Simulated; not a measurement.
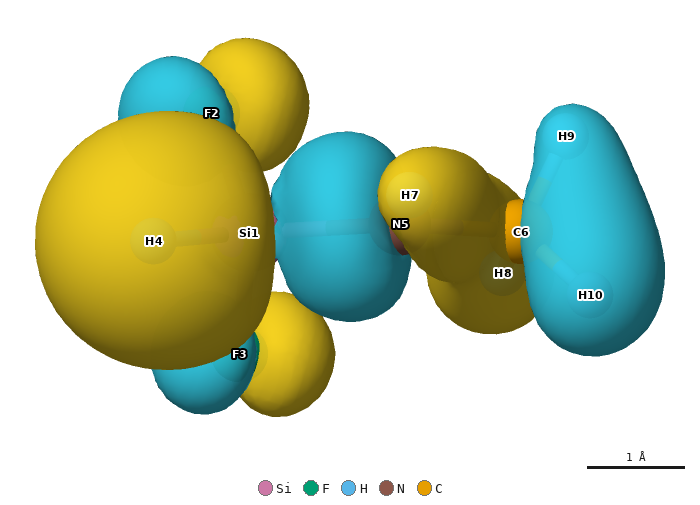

The picture shows: CH₅F₂NSi. The HOMO−1 at ±0.08 Å⁻³ᐟ² (yellow and cyan are the two phases), seen from one side.

The product side of a reaction path; geometry: PBE0-D4/def2-TZVP.

All numbers below come from RKS PBE0-D4/def2-TZVPP.

Input file:

```
crystal:
  periodic: [false, false, false]
  atoms:
    - {symbol: Si, position_ang: [-0.464558, 0.035406, -1.310287]}
    - {symbol: F, position_ang: [-0.104504, -1.402913, -1.889802]}
    - {symbol: F, position_ang: [-2.003616, -0.093609, -0.935987]}
    - {symbol: H, position_ang: [-0.257743, 1.025069, -2.378442]}
    - {symbol: N, position_ang: [0.413107, 0.466437, 0.056826]}
    - {symbol: C, position_ang: [0.335113, -0.156045, 1.364538]}
    - {symbol: H, position_ang: [1.187280, 1.099693, -0.060190]}
    - {symbol: H, position_ang: [-0.582060, -0.743147, 1.436634]}
    - {symbol: H, position_ang: [1.177182, -0.827872, 1.560610]}
    - {symbol: H, position_ang: [0.299800, 0.596981, 2.156399]}
basis:
  gaussian: {orbitals: def2-TZVPP}
hamiltonian: {xc: pbe0, dispersion: d4}
output: {orbitals: {seedname: orbitals}}
```

Run with:

```sh
dft run in.yaml --threads 4 --pin off --events-out ev --progress --plain --max-ram 9574MiB
```

Question: Describe this orbital and give its energy.

Answer: By Hirshfeld shares it lies mainly on H4 (about 30 %), Si1 (about 25 %), N5 (about 15 %), F2 (about 10 %), C6 (about 10 %) and F3 (about 5 %). Its energy is −10.10 eV.

Time and hardware: the PBE0-D4/def2-TZVPP run behind this (10 atoms in its input) took 4.7 s (wall time) on 4 threads of Intel Xeon at 2.5 GHz. The host was shared, and the program was a development build.
